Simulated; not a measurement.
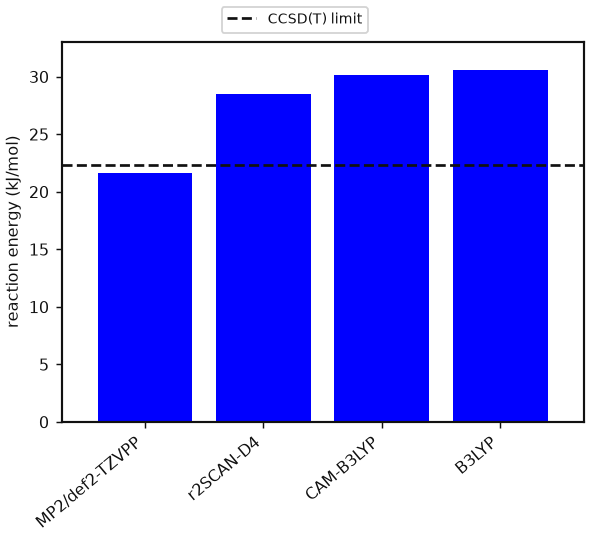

Electronic reaction energy of GaH₂OF ([OH][GaH][F]) + H₂O (O) → GaH₃O₂ ([OH][GaH][OH]) + HF (F) (SMILES in brackets) at several levels (functionals in def2-TZVPP unless a basis is named), isolated molecules at PBE0-D4 triple-zeta geometries, minima by their frequencies, no zero-point or thermal terms. The line is frozen-core CCSD(T) at the basis limit (MP2 extrapolated from triple and quadruple zeta, plus CCSD(T) less MP2 in a smaller set). No dispersion term is added to CAM-B3LYP and B3LYP. The distance of MP2/def2-TZVPP to the limit includes basis error.

> Which level comes closest to the line (CCSD(T) limit), and which misses most?

Closest MP2/def2-TZVPP (21.7 kJ/mol), against 22.3 kJ/mol; farthest B3LYP (30.6 kJ/mol).

> What do zero-point energy and temperature add?

Zero-point change −0.9 kJ/mol; at 298.15 K and 1 bar the CCSD(T) limit plus thermal terms gives an enthalpy of reaction of 21.2 and a free energy of 24.1 kJ/mol (harmonic PBE0-D4 modes, ideal gas).

Note: no scalar relativity up to krypton; outer-core shells are correlated without core-valence functions, which makes the correlated values less sure.
